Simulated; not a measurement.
# IO: from a guess to a relaxed structure, part 2 of 2

Aim: relax a trial structure of IO and see where it ends.

DFT PBE+D3(BJ), scalar-relativistic, plane waves, PAW. Earlier steps stand in the parts before.

## 5. Full relaxation

The end of the coarse run is made exact in the group found at a tolerance of 0.06 Å and reduced to its primitive cell. The moments had died out, so spin is switched off.

The input, input.yaml:

```yaml
crystal:
  lattice:
    - [0.0, 2.6498518923, 2.6498518923]
    - [2.6498518923, 0.0, 2.6498518923]
    - [2.6498518923, 2.6498518923, 0.0]
  atoms:
    - { symbol: I, position: [0.0, 0.0, 0.0] }
    - { symbol: O, position: [0.5, 0.5, 0.5] }
basis:
  ecutwfc: 420
kpoints:
  mp_grid: { grid: [18, 18, 18] }
hamiltonian:
  xc: pbe
  dispersion: d3bj
scf:
  occupations: { method: gaussian, width: 0.1 }
output:
  forces: true
  stress: true
  eigenvalues: true
  write_density: true
  write_potential: true
  elf: true
  volumetric_format: npy
relax:
  adjacent_minimum: "off"
  f_tol: 0.01
  max_steps: 80
  cell: { stress_tol: 0.05 }
```

Run with:

```console
$ dft run input.yaml --threads 1 --pin off --max-ram 2560MiB --backend cpu --events-out ev --progress --plain --runs-dir out
```

Log, shortened:

```text
Warning: RAYON_NUM_THREADS=1 ignored (pool sized by the plan → 1); use --threads N
[...]
Pseudopotentials: kind: paw
Pseudopotential: I, paw, valence charge 17, recommended cutoff 420 eV (normal), I.paw
Pseudopotential: O, paw, valence charge 6, recommended cutoff 420 eV (normal), O.paw
Functional definition: PBE
[...]
Crystal: 2 atoms, lattice volume = 37.213 Å³
[...]
  cell:  # Å, volume = 36.9721 Å³
    - [5.095372032895584e-35, 2.6441201115930575, 2.6441201115930575]
    - [2.6441201115930575, 1.2228892878949416e-33, 2.6441201115930575]
    - [2.6441201115930575, 2.6441201115930575, 8.152595252632943e-34]
  atoms:
    - { symbol: I, position: [1.074168527656539e-46, -1.1843396586982352e-46, -1.4597674863024758e-46] }
    - { symbol: O, position: [0.49999999999999994, 0.49999999999999994, 0.49999999999999994] }
```

Run time: 56 s. Hardware: 1 thread of Arm Neoverse N1, shared host; peak memory 0.4 GiB.

Step by step:

```csv
step,E - E(step 1) (eV/cell),largest force component (eV/Å),pressure (GPa),volume (Å³)
1,0.0000,0.0000,-0.56,37.21
2,-0.0009,0.0000,0.79,36.64
3,-0.0009,0.0000,-0.01,36.97
4,-0.0005,0.0000,-0.03,36.97
```

Step 1 is the start. Step 4 repeats the geometry before it on a plane-wave basis chosen anew for that cell, so its energy need not be comparable with the rows above. Step 2 was tried and not accepted. The walk judges its steps with a correction for the finite basis (Pulay term) that this column leaves out, so accepted steps can climb here and lower ones be refused.

Lengths and angles in the start's conventional setting:

|  | before | after | change |
| --- | --- | --- | --- |
| a (Å) | 5.300 | 5.288 | -0.2 % |
| b (Å) | 5.300 | 5.288 | -0.2 % |
| c (Å) | 5.300 | 5.288 | -0.2 % |
| volume (Å³/atom) | 18.61 | 18.49 | -0.6 % |
| shortest distance (Å) | 2.650 | 2.644 | -0.2 % |
| space group (0.01 Å) | Fm-3m | Fm-3m | same |

The run keeps the 48 symmetry operations of the start, so it could not have lowered the symmetry.

The maps below are laid out on this run's own conventional cell (a, b, c = 5.288, 5.288, 5.288 Å).

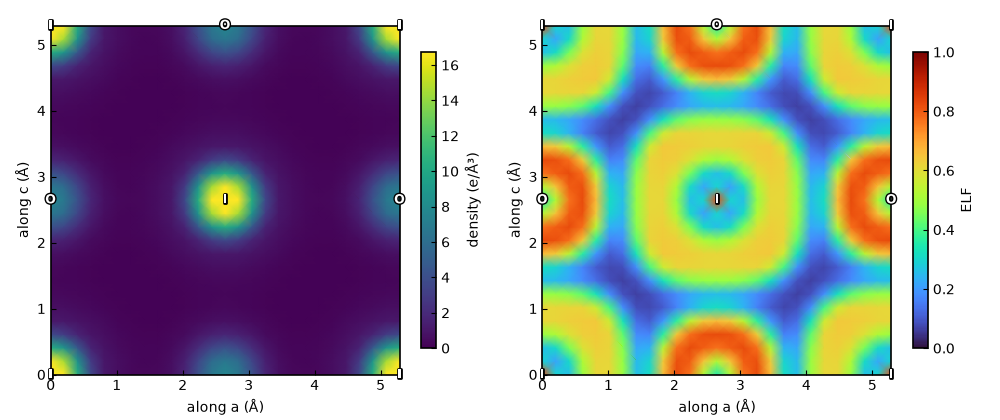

Density (left) and ELF (right) in a lattice plane of the grid's cell (edges 5.29 and 5.29 Å, at 0.000 of the third edge), which holds I and O. Only atoms in the plane are labelled; the density scale stops at 16.73 e/Å³. Both are smooth fields of the valence electrons: close to the nuclei they are not physical.

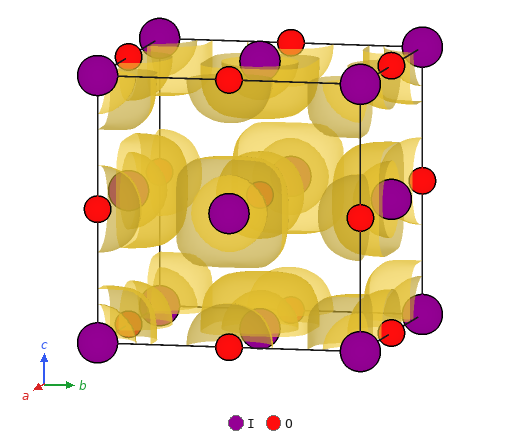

Surface of ELF = 0.59, drawn in one cell.

Outside the cores ELF peaks at 0.82 in the shell around O, 0.6 Å from O; 0.65 beside I, off the lines to its neighbours, 1.2 Å from I.

## 6. Summary of results

This closing draws on all 2 parts. Changes of volume or cell count from the first structure of part 1.

```
                                                              quantity                                                                      value
                                symmetry at the end (tolerance 0.05 Å)                                                space group Fm-3m (No. 225)
                                                     conventional cell  a = 5.288 Å, b = 5.288 Å, c = 5.288 Å, α = 90.00°, β = 90.00°, γ = 90.00°
                                                                volume                                                              18.49 Å³/atom
energy over the elements (uncorrected; H, N, O, F and Cl as molecules)                                                              +0.73 eV/atom
                                                       gap on the mesh                                                               none (metal)
```

In words: The space group Fm-3m (No. 225) is kept, and the volume per atom shrinks by 36.1 % from the first guess. With a positive formation energy it can't be a ground state. No finished test with a distortion of lower symmetry is shown, so the end may be a saddle point. The runs treat I without spin-orbit coupling. Some metallic runs here have no spin polarisation while others do; where cell and settings agree, the difference is what magnetism gains. Other magnetic orders were not searched.
